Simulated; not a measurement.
# What other settings do to the phonons of BiAu3 (built on the sites of a database entry of Cu3Sb)

Aim: a phonon run on BiAu3 (built on the sites of a database entry of Cu3Sb) at the usual settings, then tests of other inputs against it.

Calculated with an electronic-structure code; DFT LDA, scalar-relativistic, plane waves, norm-conserving pseudopotentials.

The structure was built from a prototype and need not be the compound's stable phase.

## (1) Set-up

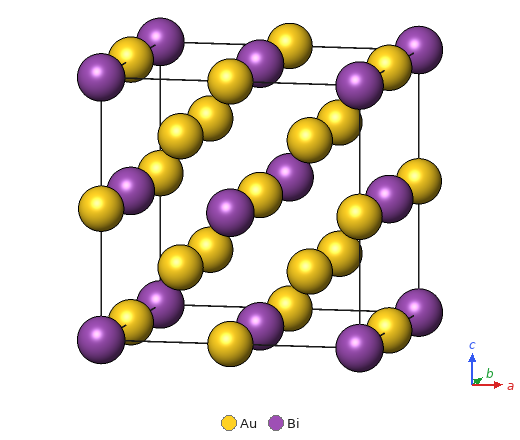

Start, viewed slightly off an axis; gold yellow, bismuth purple. This picture shows the conventional cell, with its axes. Some periodic images of atoms are drawn too.

## (2) Linear response at the zone centre

The cell comes from relaxations at this level that are not shown. The zone centre is the only wavevector solved here; it holds the modes that light can see, as far as symmetry allows. No field response is asked, since the mesh shows no gap.

Contents of input.yaml:

```yaml
crystal:
  lattice:
    - [0.0, 3.3835857138, 3.3835857138]
    - [3.3835857138, 0.0, 3.3835857138]
    - [3.3835857138, 3.3835857138, 0.0]
  atoms:
    - { symbol: Au, position: [0.5, 0.5, 0.5] }
    - { symbol: Au, position: [0.25, 0.25, 0.25] }
    - { symbol: Au, position: [0.75, 0.75, 0.75] }
    - { symbol: Bi, position: [0.0, 0.0, 0.0] }
kpoints:
  mp_grid: { grid: [12, 12, 12] }
hamiltonian:
  xc: lda
  pseudopotentials: { kind: nc }
scf:
  occupations: { method: methfessel_paxton, width: 0.2 }
output:
  eigenvalues: true
phonons:
  method: dfpt
```

Command:

```sh
dft run input.yaml --threads 8 --pin off --max-ram 14336MiB --backend cpu --events-out ev --progress --plain --runs-dir out
```

The program printed:

```text
zone centre: on kpoints.mp_grid the ground state, and the responses unless they are solved on pairs of k-points, stand on 163 of the mesh's 1728 k-points, reduced under 8 symmetry operations, with k and −k counted as one. Each operation leaves every solved displacement unchanged or reverses it
Engine: dft, x86_64-unknown-linux-gnu
Pseudopotentials: kind: nc
Pseudopotential: Au, nc, valence charge 19, recommended cutoff 1034.032677 eV (normal), Au.nc.paw (PseudoDojo's, or run here from an input of PseudoDojo's: the run reads no file of this project's for it)
Pseudopotential: Bi, nc, valence charge 15, recommended cutoff 952.398519 eV (normal), Bi.nc.paw (PseudoDojo's, or run here from an input of PseudoDojo's: the run reads no file of this project's for it)
Functional definition: SPW92
  exchange = slater_x
  correlation = pw_c
Crystal: 4 atoms, lattice volume = 77.475 Å³
Basis set: ecut = 1034.032677 eV, 5817 PW (Γ), exchange–correlation on 108×108×108 points (8 copies of the dense FFT grid, shifted against one another)
Bands: 44, of which v1, the nominal top of the filled ones, is band 36 counted from 1 (35 counted from 0)
Symmetry: 48 space group operations
k-points: 163 of 1728 (irreducible under 8 space group operations, time reversal used)
Non-local potential: Au, projectors of the file, l = 0: 2, l = 1: 2, l = 2: 2, l = 3: 1
Non-local potential: Bi, projectors of the file, l = 0: 2, l = 1: 2, l = 2: 2, l = 3: 2
Initial density: superposition of atomic densities (chi_scale 0.1, normalization cell, long waves kept (reshape's long-wave potential 0.00 eV rms))
Initial wavefunctions: pseudopotential atomic-orbital guess
Functional: x = slater, c = lda
SCF iter   1: F=—  HF=-14270.207579 eV  |F-HF|=—  |Δ(HF+E_count)|=         —  Δρ=9.84e-2  dr2=1.04e1  ethr=3.10e-3  ⟨swp⟩=10.4  Hψ=32715  notcnv=0  defer=6
preconditioner: auto → Kerker (q_TF=auto, 2.695 Å⁻¹)  [metal: Δε(μ)=0.069 eV  Ē_g=13.581 eV  σ=0.200 eV  W_gap=0.29  n_scr=26 (ndim 8)  ℏωp=29.2 eV  f_vac=0.000  D(μ)=1.90/eV (n_scr^D=14)]
SCF iter   2: F=—  HF=-14267.753009 eV  |F-HF|=—  |Δ(HF+E_count)|=    2.45e0  S|Δr|=    0.00e0  Δρ=3.07e-2  dr2=1.18e0  ethr=3.10e-3  ⟨swp⟩=3.3  Hψ=13069  notcnv=0  defer=377
SCF iter   3: F=—  HF=-14267.436876 eV  |F-HF|=—  |Δ(HF+E_count)|=   3.16e-1  S|Δr|=    0.00e0  Δρ=9.76e-3  dr2=9.02e-2  ethr=1.63e-3  ⟨swp⟩=2.8  Hψ=10721  notcnv=0  defer=362
SCF iter   4: F=—  HF=-14267.409828 eV  |F-HF|=—  |Δ(HF+E_count)|=   2.70e-2  S|Δr|=    0.00e0  Δρ=1.94e-3  dr2=1.92e-3  ethr=1.25e-4  ⟨swp⟩=2.0  Hψ=10792  notcnv=0  defer=362
SCF iter   5: F=—  HF=-14267.409288 eV  |F-HF|=—  |Δ(HF+E_count)|=   5.40e-4  S|Δr|=    0.00e0  Δρ=5.17e-4  dr2=2.57e-4  ethr=2.67e-6  ⟨swp⟩=2.0  Hψ=11532  notcnv=0  defer=362
SCF iter   6: F=—  HF=-14267.409231 eV  |F-HF|=—  |Δ(HF+E_count)|=   5.68e-5  S|Δr|=    0.00e0  Δρ=1.74e-4  dr2=2.25e-5  ethr=3.57e-7  ⟨swp⟩=2.0  Hψ=12886  notcnv=0  defer=362
SCF iter   7: F=—  HF=-14267.409219 eV  |F-HF|=—  |Δ(HF+E_count)|=   1.21e-5  S|Δr|=    0.00e0  Δρ=3.00e-5  dr2=6.52e-7  ethr=3.13e-8  ⟨swp⟩=2.5  Hψ=12673  notcnv=0  defer=362
SCF iter   8: F=—  HF=-14267.408996 eV  |F-HF|=—  |Δ(HF+E_count)|=   2.23e-4  S|Δr|=    0.00e0  Δρ=5.32e-6  dr2=1.29e-8  ethr=9.05e-10  ⟨swp⟩=2.1  Hψ=11764  notcnv=0  defer=362
SCF iter   9: F=—  HF=-14267.408996 eV  |F-HF|=—  |Δ(HF+E_count)|=   3.75e-9  S|Δr|=    0.00e0  Δρ=8.56e-7  dr2=4.15e-10  ethr=1.80e-11  ⟨swp⟩=2.7  Hψ=11541  notcnv=0  defer=362
SCF iter  10: F=—  HF=-14267.408996 eV  |F-HF|=—  |Δ(HF+E_count)|=  5.46e-12  S|Δr|=    0.00e0  Δρ=2.17e-7  dr2=2.01e-11  ethr=1.00e-12  ⟨swp⟩=2.5  Hψ=11197  notcnv=0  defer=362
SCF iter  11: F=-14267.408996 eV  HF=-14267.408996 eV  |F-HF|=3.64e-12  |Δ(HF+E_count)|=  3.64e-12  S|Δr|=    0.00e0  Δρ=3.66e-8  dr2=5.98e-13  ethr=1.00e-12  ⟨swp⟩=18.6  Hψ=53760  notcnv=0
SCF 1 converged in 11 iterations: F = -14267.408996 eV  dr2 = 5.98e-13
DFPT response loops at Γ: preconditioner auto → Kerker (q_TF=auto, 2.695 Å⁻¹) (partly filled bands, converged f_vac=0.000); β = 1.00, the filter's whole step (`scf.mixing.beta` (0.50) is not read by the response loops under this deck's `scf.mixing.preconditioner`; to damp them name `kerker` or `kerker_dos`, under which they read `scf.mixing.beta`, and type it under 1.00, their step now; both keys bind the ground state too); Broyden in place of MSR1
SCF converged after 11 iterations
Stability not checked: this state was not tested for a lower state beside it, because cold or Methfessel-Paxton smearing, or corrected tetrahedra, fill the levels in a way that the test cannot read (fill_not_monotonic; see scf.lower_state_search)
Free energy (F): -14267.408996 eV
Harris-Foulkes:  -14267.408996 eV  (|F-HF|=3.64e-12)
Internal energy: -14267.410850 eV  (E = F + TS)
E sigma→0 (E₀):  -14267.409460 eV
Entropy (-TS):   0.001854 eV (0.464 meV/atom)
Fermi energy:    18.637320 eV
--- Per-component energies (eV) ---
  E_band       = -744.819891
  E_kinetic    = 4535.840013
  E_local      = -8535.911273  (includes V_loc(G=0)·N_el)
  E_nonlocal   = -230.696626
  E_hartree    = 2675.790720
  E_xc         = -2629.386817
  E_vxc        = -1865.633401  (∫ρ·V_xc dr)
  E_ewald      = -10083.046868
  E_smearing   = 0.001854  (= −TS)
  E_closure    = 0.000000  (closes the sum)
  Σ components = -14267.408996   (vs F -14267.408996, Δ=0.00e0)
--- Band table (eV; the first three rows and the last of 163) ---
  k-point 0: bands = [... 32 lower, 15.2926, 15.2926, 19.5918, 19.7879, 19.7879, 19.7879, 22.4230, 22.4230, ... 4 higher]
  k-point 1: bands = [... 32 lower, 15.3174, 15.3174, 19.3979, 19.7709, 19.7709, 19.7911, 21.9010, 22.2975, ... 4 higher]
  k-point 2: bands = [... 32 lower, 15.3702, 15.3702, 18.6972, 19.7285, 19.7285, 19.9751, 21.2541, 22.0380, ... 4 higher]
  k-point 162: bands = [... 32 lower, 15.2412, 15.6851, 15.6851, 15.7914, 20.7809, 21.5274, 21.9076, 21.9076, ... 4 higher]
--- Phonons (Γ-DFPT): 3 representative perturbations + reference, on 163 of 1728 k-points (Σ response iterations 11) ---
  k mesh reduced under 8 symmetry operations, with k and −k counted as one. Each operation leaves every solved displacement unchanged or reverses it
  ASR residual: 5.733e-4 → 0.000e0 eV/Å²; symmetrization residual: 7.332e-5 eV/Å²
  ASR residual per site (eV/Å²): 1.89e-5 6.29e-5 6.29e-5 5.73e-4
  Γ frequencies (cm⁻¹): 0.00 0.00 0.00 54.66 54.66 54.66 72.49 72.49 72.49 88.45 88.45 88.45
  non-analytic LO–TO correction: not included (Born effective charges unavailable; polar crystals: no LO–TO splitting at Γ)
```

It took 5 min on 8 threads of AMD EPYC 7571, shared host; peak memory 5 GiB.

In the SCF lines HF is the Harris–Foulkes energy and dr2 the Hartree energy of the density residual, in eV; the loop may stop once dr2 is under the threshold and the program's other checks hold. Hψ counts applications of the Hamiltonian.

This step gave:

| Item | Value |
| --- | --- |
| volume per atom | 19.37 Å³ |
| gap on the k-mesh | 0 eV |
| sum-rule residual before enforcement | 5.73e-4 eV/Å² |
| point group | m-3m |
| highest optical mode at the zone centre (no LO-TO term) | 88.45 cm⁻¹ |
| lowest optical zone-centre mode | 54.66 cm⁻¹ |

Patterns of degenerate modes are one choice out of their space. Modes at Γ, with each element's share of the kinetic energy:

```csv
mode,frequency (cm⁻¹),symmetry,Au %,Bi %
1,0.0,acoustic,74,26
2,0.0,acoustic,74,26
3,0.0,acoustic,74,26
4,54.7,T1u,42,58
5,54.7,T1u,42,58
6,54.7,T1u,42,58
7,72.5,T2g,100,0
8,72.5,T2g,100,0
9,72.5,T2g,100,0
10,88.5,T1u,84,16
11,88.5,T1u,84,16
12,88.5,T1u,84,16
```

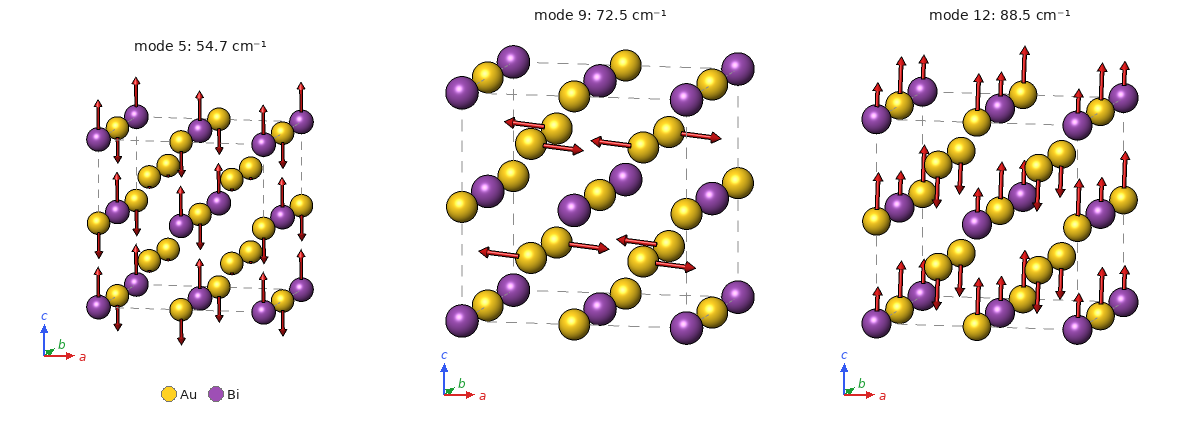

Displacement patterns of modes 5, 9 and 12 at Γ; arrows are exaggerated. Some periodic images of atoms are drawn too.

Before it was imposed, the acoustic sum rule was missed by 5.7e-4 eV/Å². Small misses are needed for a sound result but don't prove that mesh and cutoff are converged. The lowest optical mode is real, 54.7 cm⁻¹.

## (3) Test: a path without a q mesh

The change under test: a path without a q mesh. Against the base run the input also has a cap on SCF iterations.

input.yaml, as its differences from that of step 2:

```diff
@@ -17,2 +17,3 @@
   occupations: { method: methfessel_paxton, width: 0.2 }
+  max_iter: 70
 output:
@@ -21 +22,2 @@
   method: dfpt
+  qpath: { path: [[0, 0, 0], [0.5, 0, 0]], npoints: 10 }
```

The program printed:

```text
Error: invalid value for `phonons.qpath`: set with method: dfpt but no qmesh — the dispersion is interpolated from the force constants that qmesh's solves give; without qmesh the run has at most the zone centre's force constants, and it interpolates nothing from them; set qmesh ([4, 4, 4], say), the mesh of wave vectors that is solved, alongside qpath
```

Wall time 0.06 s (8 threads); peak memory 0.039 GiB.

The input was rejected at the start.

The program's message: “Error: invalid value for `phonons.qpath`: set with method: dfpt but no qmesh — the dispersion is interpolated from the force constants that qmesh's solves give; without qmesh the run has at most the z …”

The fault put into the input: a path without a q mesh.

## (4) Test: a typed displacement of 0.03 Å

The change under test: a typed displacement of 0.03 Å. A short step drowns in force noise and a long one picks up anharmonic terms. Against the base run the input also has finite displacements, to which this key belongs, in place of linear response, in the unit cell.

input.yaml, as its differences from that of step 3:

```diff
@@ -17,3 +17,2 @@
   occupations: { method: methfessel_paxton, width: 0.2 }
-  max_iter: 70
 output:
@@ -21,3 +20,4 @@
 phonons:
-  method: dfpt
-  qpath: { path: [[0, 0, 0], [0.5, 0, 0]], npoints: 10 }
+  method: fd
+  supercell: [1, 1, 1]
+  amplitude: 0.03
```

The program printed:

```text
[...]
Crystal: 4 atoms, lattice volume = 77.475 Å³
Basis set: ecut = 1034.032677 eV, 5817 PW (Γ)
Bands: 44, of which v1, the nominal top of the filled ones, is band 36 counted from 1 (35 counted from 0)
[... 1 set-up line as in the run before ...]
k-points: 72 of 1728
[...]
SCF iter   1: F=—  HF=-14270.207433 eV  |F-HF|=—  |Δ(HF+E_count)|=         —  Δρ=9.84e-2  dr2=1.04e1  ethr=3.10e-3  ⟨swp⟩=10.4  Hψ=14398  notcnv=0  defer=3
[...]
SCF iter   9: F=-14267.408996 eV  HF=-14267.408996 eV  |F-HF|=1.29e-10  |Δ(HF+E_count)|=   3.49e-9  S|Δr|=    0.00e0  Δρ=8.26e-7  dr2=3.89e-10  ethr=1.39e-12  ⟨swp⟩=17.7  Hψ=21863  notcnv=0
SCF 1 converged in 9 iterations: F = -14267.408996 eV  dr2 = 3.89e-10
Symmetry: 8 space group operations
k-points: 163 of 1728 (time reversal used)
[...]
iter 1 solved again at ethr=1.74e-6 eV; its pass at ethr=3.10e-3 eV (dr2=1.25e-3 eV) is discarded
[...]
SCF iter   8: F=-14267.407962 eV  HF=-14267.407962 eV  |F-HF|=7.28e-12  |Δ(HF+E_count)|=  3.64e-11  S|Δr|=    0.00e0  Δρ=1.80e-7  dr2=2.03e-11  ethr=1.00e-12  ⟨swp⟩=6.0  Hψ=30276  notcnv=0
SCF 2 converged in 8 iterations: F = -14267.407962 eV  dr2 = 2.03e-11
[...]
SCF iter  10: F=-14267.407724 eV  HF=-14267.407724 eV  |F-HF|=1.46e-11  |Δ(HF+E_count)|=  5.64e-11  S|Δr|=    0.00e0  Δρ=2.57e-7  dr2=1.95e-11  ethr=1.00e-12  ⟨swp⟩=5.1  Hψ=27848  notcnv=0
SCF 3 converged in 10 iterations: F = -14267.407724 eV  dr2 = 1.95e-11
Symmetry: 6 space group operations
k-points: 189 of 1728 (time reversal used)
[...]
SCF iter   9: F=-14267.407504 eV  HF=-14267.407504 eV  |F-HF|=1.64e-11  |Δ(HF+E_count)|=  5.40e-10  S|Δr|=    0.00e0  Δρ=2.19e-7  dr2=1.66e-11  ethr=1.00e-12  ⟨swp⟩=5.0  Hψ=42481  notcnv=0
SCF 4 converged in 9 iterations: F = -14267.407504 eV  dr2 = 1.66e-11
[...]
SCF iter   6: F=-14267.407491 eV  HF=-14267.407491 eV  |F-HF|=4.91e-11  |Δ(HF+E_count)|=  1.98e-10  S|Δr|=    0.00e0  Δρ=3.22e-7  dr2=7.58e-11  ethr=1.00e-12  ⟨swp⟩=6.3  Hψ=39625  notcnv=0
SCF 5 converged in 6 iterations: F = -14267.407491 eV  dr2 = 7.58e-11
SCF converged after 9 iterations
[...]
Free energy (F): -14267.408996 eV
[...]
Internal energy: -14267.410850 eV  (E = F + TS)
E sigma→0 (E₀):  -14267.409460 eV
Entropy (-TS):   0.001854 eV (0.464 meV/atom)
Fermi energy:    18.637318 eV
[...]
--- Band table (eV; the first three rows and the last of 72) ---
  k-point 0: bands = [... 32 lower, 15.2926, 15.2926, 19.5918, 19.7879, 19.7879, 19.7879, 22.4230, 22.4230, ... 4 higher]
  k-point 1: bands = [... 32 lower, 15.3174, 15.3174, 19.3979, 19.7708, 19.7708, 19.7911, 21.9010, 22.2975, ... 4 higher]
  k-point 2: bands = [... 32 lower, 15.3702, 15.3702, 18.6972, 19.7285, 19.7285, 19.9751, 21.2541, 22.0380, ... 4 higher]
  k-point 71: bands = [... 32 lower, 15.2412, 15.6851, 15.6851, 15.7914, 20.7809, 21.5274, 21.9076, 21.9076, ... 4 higher]
--- Phonons: 4 displaced members + reference (amplitude 0.03 Å, Σ member SCF iterations 33) ---
  symmetry images taken by strict's conditions (phonons.symmetry_images: auto; settled by a core's charge or kinetic-energy density on sites where symmetry forbids the force that would show it, while other sites can bear one)
  ASR residual: 6.319e-3 → 0.000e0 eV/Å²; symmetrization residual: 3.134e-3 eV/Å²
  largest component of a force at the reference: 2.8e-17 eV/Å
  ASR residual per site (eV/Å²): 6.32e-3 5.52e-3 5.52e-3 4.90e-3
[...]
density of states and harmonic sums: on the 16×16×16 q-mesh, interpolated from the force constants of a 1×1×1 supercell (no non-analytic term)
  largest difference from the sums on the solved wave vectors: F 7.54e-1 eV, S 1.01e-3 and C_V 2.58e-4 eV/K
  zero-point energy: 0.046170 eV/cell   skipped modes (ω ≤ 0): 3   left out of the sums: 6.10e-5 of the cell's modes: C_V's classical limit lies that fraction below 3 k_B per atom; for a crystal, a wire or a layer, F and S can be off by more, and a phonons.interpolated_qmesh denser along its periods is the remedy for the sampling
```

Wall time 4.1 min (8 threads); peak memory 2.1 GiB.

This step gave:

| Item | Value |
| --- | --- |
| sum-rule residual before enforcement | 0.006319 eV/Å² |
| highest optical mode at the zone centre (no LO-TO term) | 88.54 cm⁻¹ |
| lowest optical zone-centre mode | 54.83 cm⁻¹ |

Patterns of degenerate modes are one choice out of their space. The modes at Γ (shares of kinetic energy by element, %):

```csv
mode,frequency (cm⁻¹),symmetry,Au %,Bi %
1,0.0,acoustic,74,26
2,0.0,acoustic,74,26
3,0.0,acoustic,74,26
4,54.8,T1u,42,58
5,54.8,T1u,42,58
6,54.8,T1u,42,58
7,72.6,T2g,100,0
8,72.6,T2g,100,0
9,72.6,T2g,100,0
10,88.5,T1u,84,16
11,88.5,T1u,84,16
12,88.5,T1u,84,16
```

With finite displacements and a typed displacement of 0.03 Å in place of linear response, the modes at Γ move by up to 0.2 cm⁻¹.

## (5) Results

| Property | Result |
| --- | --- |
| highest optical mode at the zone centre (no LO-TO term), base | 88.5 cm⁻¹ |
| lowest optical zone-centre mode, base | 54.7 cm⁻¹ |
| highest optical mode at the zone centre (no LO-TO term), a typed displacement of 0.03 Å | 88.5 cm⁻¹ |
| lowest optical zone-centre mode, a typed displacement of 0.03 Å | 54.8 cm⁻¹ |

**Reading.** With a path without a q mesh the run was refused at the start: a path without a q mesh. With finite displacements and a typed displacement of 0.03 Å in place of linear response, the modes at Γ move by up to 0.2 cm⁻¹. With no gap, or one that is small against the smearing, the frequencies hang on the k mesh and the smearing, most of all near Kohn anomalies. Spin-orbit coupling is left out, which can matter for the heavy elements here. The starting cell was built on a prototype and not taken from a measurement, so the phase need not exist. These are harmonic frequencies at zero temperature: anharmonic shifts, linewidths and thermal expansion are left out.

[Logs are printed without paths, hosts, clocks, repeated set-up lines and the standing remarks that a program may print on its own settings, such as how far it seeks lower states.]

[Hosts, paths, dates, database ids (printed as entryN), source tags and the programs' standing remarks are cut or masked in the printed files.]
